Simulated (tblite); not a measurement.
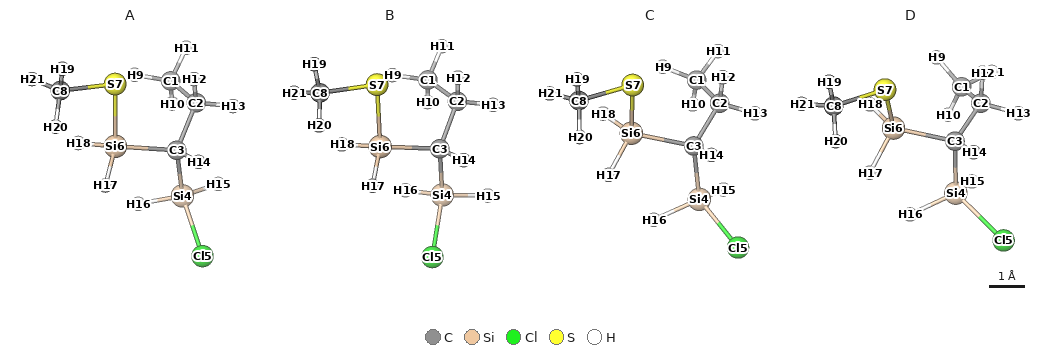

4 geometries from one relaxation of C$_{4}$H$_{13}$ClSSi$_{2}$, in shuffled order. A ball-and-stick model, seen from a free direction.

These are results of GFN2-xTB geometry optimisation, gas phase in tblite 0.8.0, not measurements. 

### Order the frames from highest to lowest energy.

D, C, A, B. They are steps 0, 57, 92, 177, at +81.5 kJ/mol, +15.5 kJ/mol, +5.98 kJ/mol relative to the last. Over 177 geometry steps the energy falls by 81.5 kJ/mol. The atom that moves furthest after the best rigid fit is Cl5 (1.57 Å). Largest moves by element: Cl 1.57 Å, H 1.44 Å, Si 0.68 Å, C 0.63 Å, S 0.46 Å. Among the contacts that change: Si4–Cl5 2.100 → 2.017 Å, C3–Si6 1.847 → 1.901 Å, C1–H11 1.140 → 1.088 Å, C2–C3 1.489 → 1.533 Å. Among the angles between lasting bonds that change: Si6–S7–C8 113.2° → 98.6°, C2–C3–Si4 107.6° → 113.2°, Si6–C3–H14 111.1° → 105.5°. Groups turn about C3–Si4 by about 65°, C3–Si6 by about 35°, Si6–S7 by about 30°. Cost: 3.9 s on 1 thread of Arm Neoverse N1, on a shared host.
